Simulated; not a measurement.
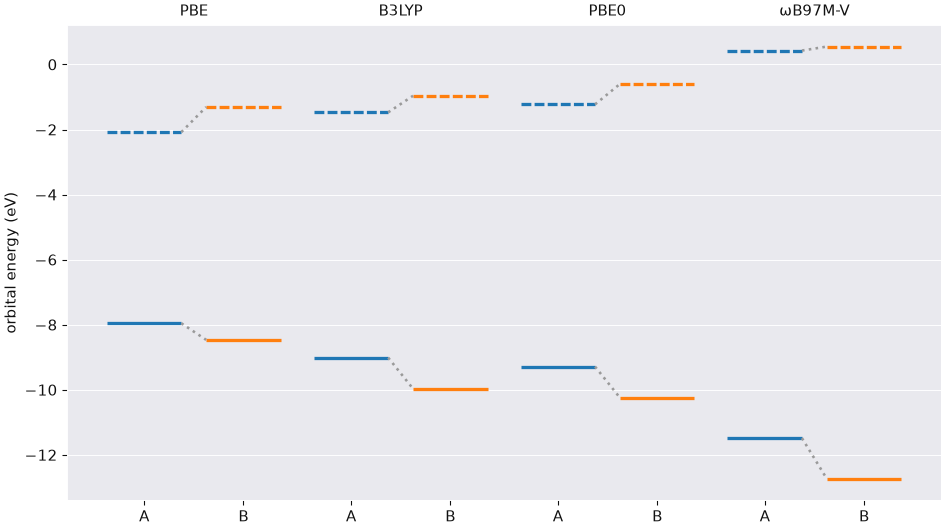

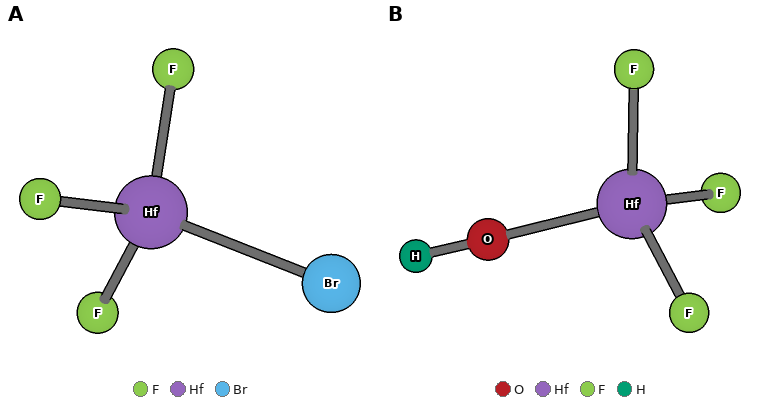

One change: A, HfBrF₃ (SMILES [F][Hf]([F])([F])[Br]), becomes B, HfHOF₃ (SMILES [OH][Hf]([F])([F])[F]). Br on Hf is replaced by OH. HOMO (solid) and LUMO (dashed) computed in def2-TZVPP at PBE0-D4/def2-TZVP geometries, both minima by their frequencies, gas phase. Empty levels above zero depend strongly on the basis.

Question: What does the change do to HOMO and LUMO?

Answer: PBE: the HOMO falls by 0.51 eV, the LUMO rises by 0.77 eV, and the separation goes from 5.88 to 7.16 eV. B3LYP: the HOMO falls by 0.95 eV, the LUMO rises by 0.51 eV, and the separation goes from 7.54 to 9.00 eV. PBE0: the HOMO falls by 0.96 eV, the LUMO rises by 0.63 eV, and the separation goes from 8.06 to 9.64 eV. ωB97M-V: the HOMO falls by 1.25 eV, the LUMO rises by 0.12 eV, and the separation goes from 11.91 to 13.28 eV.

Question: Do the functionals agree on the effect?

Answer: They agree on the direction for both levels; the HOMO shift lies between −1.25 and −0.51 eV and the LUMO shift between 0.12 and 0.77 eV, while the separations themselves differ by up to 6.1 eV between functionals.

Known limits of this run: core potentials past krypton; spin-orbit coupling is left out, and with Hf it can shift these values.
